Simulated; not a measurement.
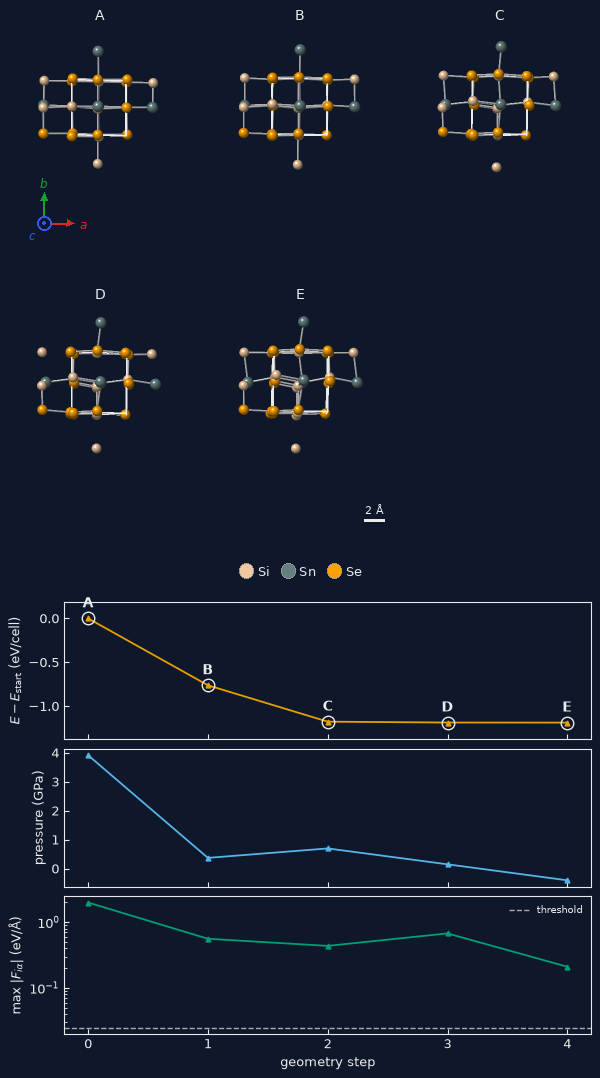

Frames of a relaxation of crystalline Si3SnSe4 (a generated structure, set up in P1) (coarse preliminary run), marked on the history of the run. Style: ball-and-stick. Shown: the cell of the calculation, along the c axis.

Theory: DFT PBE, scalar-relativistic, plane waves, PAW. (plane-wave cutoff 420 eV; k-point mesh 4 × 4 × 4; occupations gaussian; smearing width 0.2 eV; no spin polarisation; cell and atoms relaxed; force threshold 0.025 eV/Å; at most 60 steps)

Describe the path.

The run was cut off at its time limit before the relaxation converged, so the last structure is only a point on the way. The atom that moves furthest relative to the cell is a Si atom (0.48 Å along [1 2 1]). By element the largest moves are Si 0.48 Å, Sn 0.46 Å, Se 0.34 Å. Cell: a 5.523 → 5.546 Å (+0.4 %), b 5.577 → 6.152 Å (+10.3 %), c 5.517 → 5.525 Å (+0.2 %), α 90.4° → 85.8°, β 91.4° → 88.6°, γ 91.2° → 89.0°. Volume +10.7 %. Some distances before and after: Se–Si 2.950 → 3.718 Å, Se–Si 3.037 → 3.700 Å, Si–Sn 2.493 → 3.059 Å, Se–Se 2.729 → 3.096 Å. Among the angles between lasting bonds that change: Sn–Si–Sn 178.1° → 151.1°, Si–Sn–Si 178.1° → 151.1°, Si–Sn–Si 89.0° → 112.6°. The space group stays P1 (No. 1). After 4 geometry steps the energy has fallen by 1.187 eV per cell of the calculation. Largest force component: 2 eV/Å at the start, 0.21 eV/Å at the end. The pressure goes from 3.91 to −0.40 GPa. From step 0 to 1: a Se atom moves most (0.20 Å), volume +3.5 %, energy −0.762 eV per cell of the calculation. From step 1 to 2: a Si atom moves most (0.21 Å), volume +3.9 %, energy −0.414 eV per cell of the calculation. From step 2 to 3: Si atoms move most (0.11 Å), volume +3.6 %, energy −9.8 meV per cell of the calculation. From step 3 to 4: Sn and Se atoms move most (0.14 Å), volume −0.7 %, energy −0.9 meV per cell of the calculation.

| step | E − E(0), meV/atom | largest force component, eV/Å | pressure, GPa | volume, Å³/atom |
| --- | --- | --- | --- | --- |
| 0 | 0.00 | 1.9963 | 3.91 | 21.225 |
| 1 | -95.24 | 0.5611 | 0.37 | 21.962 |
| 2 | -147.04 | 0.4373 | 0.70 | 22.827 |
| 3 | -148.27 | 0.6766 | 0.15 | 23.659 |
| 4 | -148.38 | 0.2107 | -0.40 | 23.491 |

Timing: the PBE cell relaxation behind this (8 atoms in its input) was stopped at its time limit after 4.9 min of wall time on one thread of AMD EPYC 7R43 (Zen 3), with a peak memory of 0.59 GiB. Launch command: `dft run input.yaml --threads 1 --pin off --max-ram 2048MiB --backend cpu --events-out ev --progress --plain --runs-dir out`. The host was shared, and the program was a development build.
